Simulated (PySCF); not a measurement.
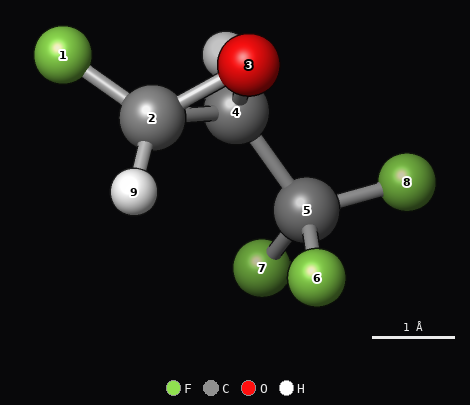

*The input geometry (ball-and-stick view, seen at a tilt; atoms are numbered from 1 in the order of the input).*

**NMR shielding calculation, with input and output: C₃H₂F₄O**

C₃H₂F₄O, computed with GIAO PBE0/pcSseg-1 NMR shielding, non-relativistic, gas phase (PySCF 2.14.0).

The run did not end well. The geometry comes from this level: GFN2-xTB.

The input
```
{"job": {"kind": "nmr", "xc": "PBE0", "basis": "pcSseg-1", "pop": true, "scf": {"max_cycle": 8, "diis": false}}, "charge": 0, "multiplicity": 1}
F     -2.454847    -0.520853    -0.189286
C     -1.273768    -0.284322     0.406674
O     -0.934048     1.024960     0.590000
C     -0.217348     0.336866    -0.399311
C      1.242044     0.038874    -0.111587
F      1.446629    -0.310081     1.160482
F      1.668946    -0.979275    -0.873262
F      2.033362     1.078756    -0.377205
H     -1.081549    -1.000312     1.199396
H     -0.420538     0.620041    -1.428427
```

The first line tells a small driver script what to run in PySCF; the rest is the geometry in Å.

Launch command:
```bash
OMP_NUM_THREADS=1 python <driver script> task.json out
```

What the program printed
```
final grid: 101992 points
cycle   1  E = -589.2511788059  dE =  1.615e+00  |g| = 1.092e+00  |ddm| = 2.853e+00
cycle   2  E = -588.9774852349  dE =  2.737e-01  |g| = 1.726e+00  |ddm| = 1.516e+00
cycle   3  E = -588.5176924563  dE =  4.598e-01  |g| = 2.428e+00  |ddm| = 2.123e+00
cycle   4  E = -586.2620208393  dE =  2.256e+00  |g| = 4.286e+00  |ddm| = 4.316e+00
cycle   5  E = -583.4468692137  dE =  2.815e+00  |g| = 5.885e+00  |ddm| = 5.447e+00
cycle   6  E = -558.6337092276  dE =  2.481e+01  |g| = 1.052e+01  |ddm| = 1.325e+01
cycle   7  E = -448.1424210830  dE =  1.105e+02  |g| = 1.750e+01  |ddm| = 3.087e+01
cycle   8  E = -342.4767544871  dE =  1.057e+02  |g| = 2.611e+01  |ddm| = 3.680e+01
SCF not converged, last energy = -342.4767544871
```

What the run reported

```tsv
quantity	value
outcome	not converged
total energy	−342.476754 hartree
HOMO	−94.77 eV
LUMO	−93.68 eV
dipole moment	352.05 D
hardware	1 CPU thread, shared host
wall time	5.3 s
peak memory	0.62 GiB
```

What went wrong

Some settings of this run were drawn to be unusual or wrong. The run did not converge. At least one of its steps failed, so the values that rest on that step are not results.

Hardware: one thread of Arm Neoverse V1. The machine was shared with other jobs.
